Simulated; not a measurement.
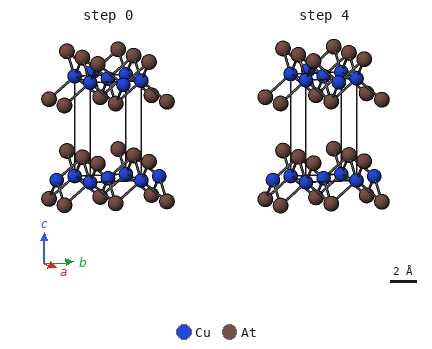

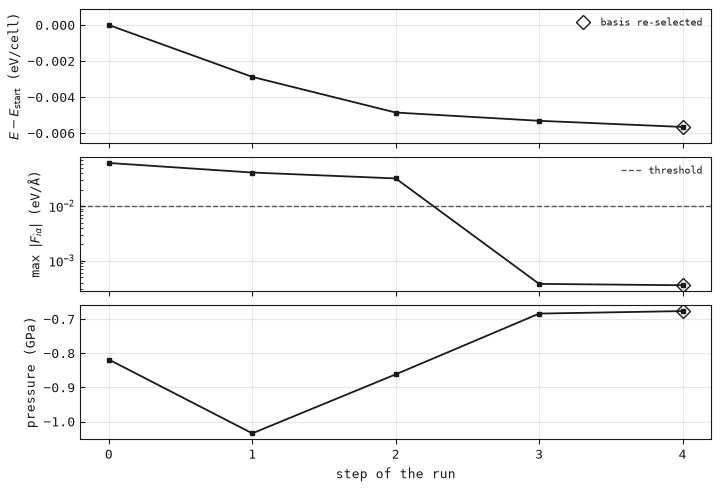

First and last geometry of a relaxation of solid CuAt (built on the CuI-type type) (coarse preliminary run), with the history of the run. The picture is a ball-and-stick view of the cell of the calculation, seen slightly off an axis.

Case: volume 33.476 Å^3/atom.

Theory: DFT LDA, scalar-relativistic, plane waves, PAW.

The input:
```yaml
crystal:
  lattice:
    - [4.1464077292, 0.0, 0.0]
    - [0.0, 4.1464077292, 0.0]
    - [0.0, 0.0, 7.7885194407]
  atoms:
    - { symbol: Cu, position: [0.5, 0.5, 0.0] }
    - { symbol: Cu, position: [0.0, 0.0, 0.0] }
    - { symbol: At, position: [0.5, 0.0, 0.219520317] }
    - { symbol: At, position: [0.0, 0.5, 0.780479683] }
basis:
  ecutwfc: 600
  ecutrho_ratio: 5
kpoints:
  mp_grid: { grid: [4, 4, 4] }
hamiltonian:
  xc: lda
scf:
  occupations: { method: gaussian, width: 0.05 }
output:
  forces: true
  stress: true
  eigenvalues: true
relax:
  f_tol: 0.01
  max_steps: 40
  cell: { stress_tol: 0.1, fix: [volume] }
```

Q: Read the history and describe the run.

A: It converged. Over 3 accepted moves (4 points after the start) the energy falls by 5.7 meV per cell of the calculation. Largest force component: 0.061 eV/Å at the start, 0.00036 eV/Å at the end. The pressure goes from −0.82 to −0.68 GPa. At 1 point the geometry stayed and the basis and grid were re-selected for the new cell (energy shift of 0.3 meV per cell of the calculation at most each time). The largest moves relative to the cell, 0.008 Å, are those of At3 and At4. At4 goes along +c. Cu stays in place. The drawn cell changes at constant volume: a = b 4.146 → 4.099 Å (−1.2 %), c 7.789 → 7.971 Å (+2.3 %). The space group stays P4/nmm (No. 129). The run took roughly 2.1 core-minutes on a shared host.

Limits of the set-up: the cutoff lies below the recommended one.
